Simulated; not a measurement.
## Electronic structure of CH7GeN (SMILES [CH3][GeH2][NH2]) in real space

Input

```
crystal:
  periodic: [false, false, false]
  atoms:
    - {symbol: C, position_ang: [-1.007682, -0.461105, -0.441947]}
    - {symbol: Ge, position_ang: [-0.703852, 1.007615, 0.804922]}
    - {symbol: "N", position_ang: [-2.028544, 2.280012, 0.471953]}
    - {symbol: H, position_ang: [-0.872918, -0.119047, -1.474456]}
    - {symbol: H, position_ang: [-0.304465, -1.280775, -0.257009]}
    - {symbol: H, position_ang: [-2.030440, -0.836118, -0.329104]}
    - {symbol: H, position_ang: [0.739617, 1.547998, 0.639462]}
    - {symbol: H, position_ang: [-0.904478, 0.574337, 2.267534]}
    - {symbol: H, position_ang: [-2.036908, 3.027070, 1.162669]}
    - {symbol: H, position_ang: [-1.928481, 2.721154, -0.439727]}
basis:
  gaussian: {orbitals: def2-TZVPD}
hamiltonian: {xc: {name: PBE0}}
output: {forces: true, orbitals: {seedname: orbitals}}
```

Launched as:

```sh
dft run input.yaml --threads 2 --pin off --max-ram 4350MiB --events-out events.jsonl --progress --plain --runs-dir runs
```

Geometry: PBE0-D3(BJ)/pcseg-1.

Level of theory: isolated molecule in a Gaussian basis; Kohn-Sham density functional theory, functional PBE0.

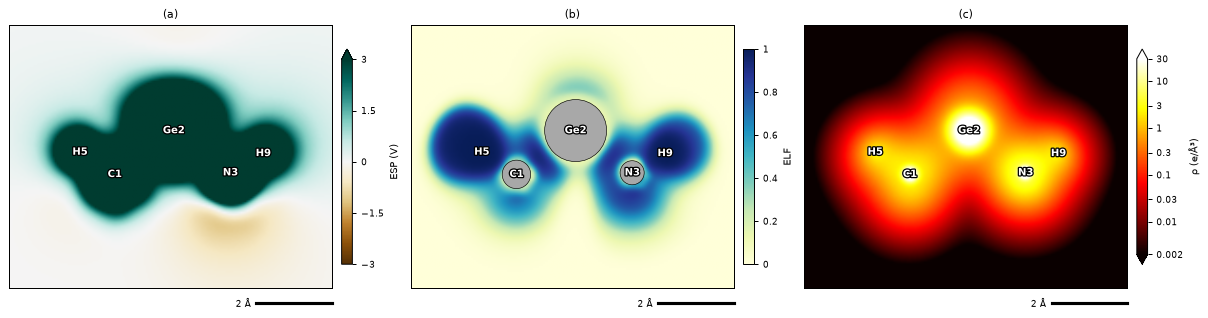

Figure 1. (a) molecular electrostatic potential; (b) ELF; (c) electron density on the plane of atoms C1, Ge2 and N3. Grey discs cover the atomic cores in the ELF map.

Question: Describe what can be read from this map.

Answer:
- Atoms in the plane: C, Ge, N and H.
- Ge–N (1.87 Å): the density is about 0.93 e/Å³ at the midpoint; the ELF peaks at about 0.90 in the valence shell of N, 0.7 Å from its nucleus, and is about 0.50 at the midpoint.
- C–Ge (1.95 Å): ρ is about 0.88 e/Å³ halfway; the ELF peaks at about 0.95 in the valence shell of C, 0.7 Å from its nucleus, and is about 0.70 at the midpoint.
- N–H (1.02 Å): ρ at the midpoint is about 2.8 e/Å³; the ELF climbs to about 1 towards the hydrogen, as it does in any bond to H: an ordinary covalent bond to hydrogen.
- C–H (1.10 Å): the density is about 1.9 e/Å³ at the midpoint; the ELF climbs to about 1 towards the hydrogen; a covalent bond by its length.
- In this plane, outside the dense part of the molecule, the potential is most negative (−1.0 V) near N3.

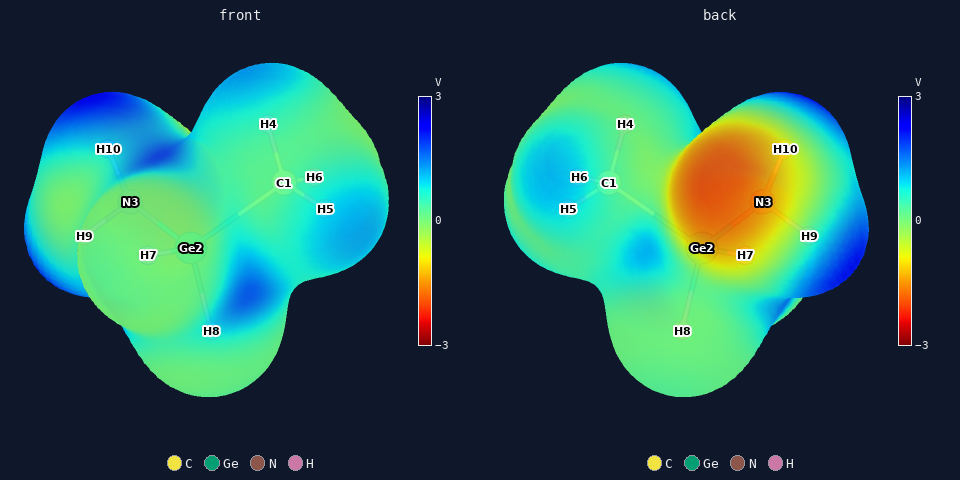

Figure 2. The electrostatic potential painted on the density surface at 0.004 e/bohr³, seen from the front and from behind; red is negative and blue positive.

Question: Which sites attract a positive test charge, and which a negative one?

Answer: A positive charge is drawn to the negative regions and a negative charge to the positive ones. The most negative region (about −2.0 V) lies over N3, the most positive (about +2.2 V) over H9 and H10. N3 is a likely acceptor of a hydrogen bond.

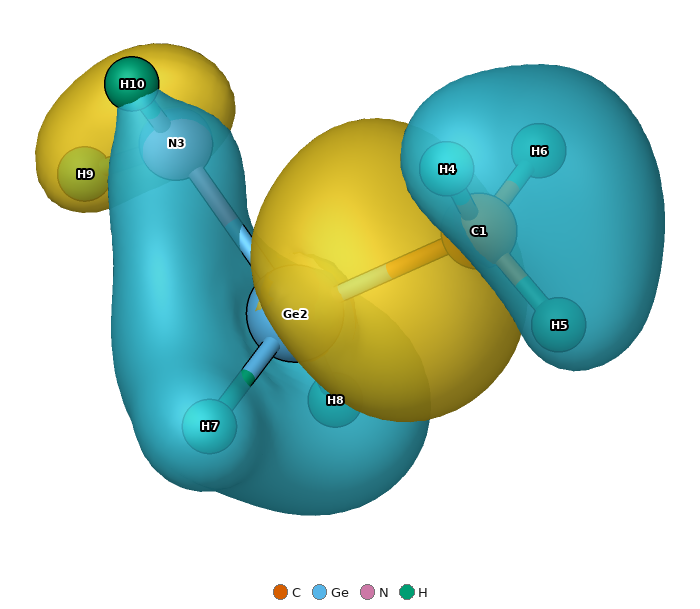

Figure 3. The HOMO−1 at ±0.08 Å⁻³ᐟ² (yellow and cyan are the two phases), seen at a tilt.

Question: Where does this orbital lie, and at what energy?

Answer: It lies mainly on C1 (about 40 %), Ge2 (about 30 %) and H8 (about 10 %). Its energy is −8.87 eV.

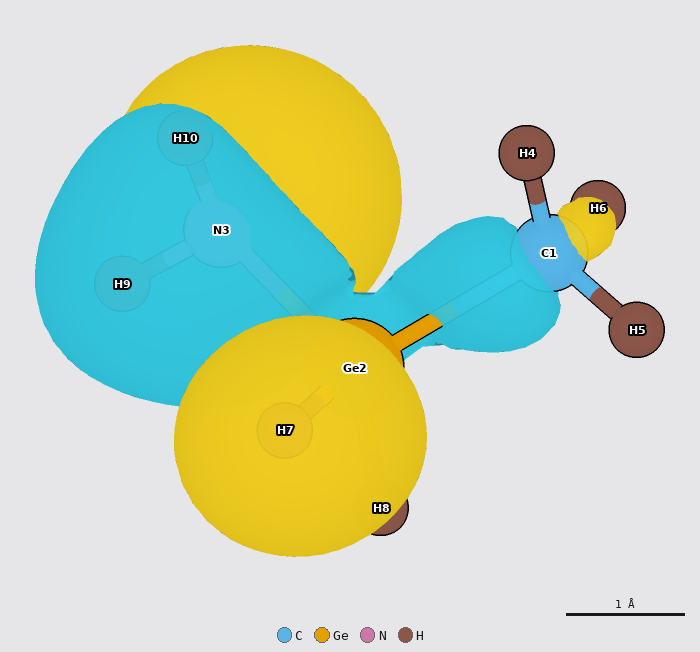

Figure 4. The HOMO at ±0.08 Å⁻³ᐟ² (yellow and cyan are the two phases), seen at a tilt.

Question: What is the character of this orbital?

Answer: Its weight (Hirshfeld) is mainly on N3 (about 65 %), Ge2 (about 10 %) and H7 (about 10 %). Its energy is −7.24 eV.

Run time: the run behind this (10 atoms in its input) took 6.6 s (wall time) on 2 threads of Arm Neoverse V1. The host was shared, so the time is rough. The program was a development build.
